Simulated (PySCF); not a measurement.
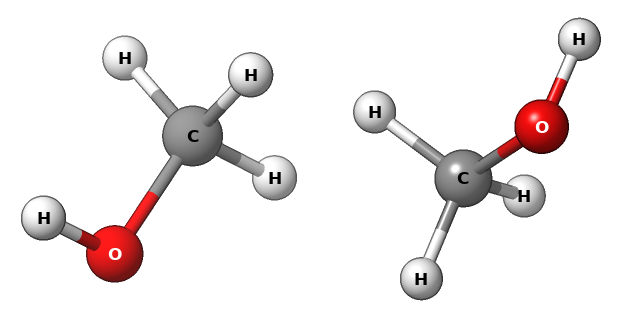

The picture comes from a calculation with PySCF.

Two views of one molecule.

What is the molecular formula?

CH4O, 6 atoms: 1 carbon, 4 hydrogen and 1 oxygen.

How many sets of symmetry-equivalent atoms are there?

5: 1 C, 1 O, 2 H, 1 H, 1 H.

Name functional groups in it.

Among them: alcohol.

Which point group does it belong to?

Cs.

Cost: the PBE0-D3(BJ)/def2-SVP geometry optimisation behind this (6 atoms in its input) took 5.6 s of wall time on one thread (processor not recorded).
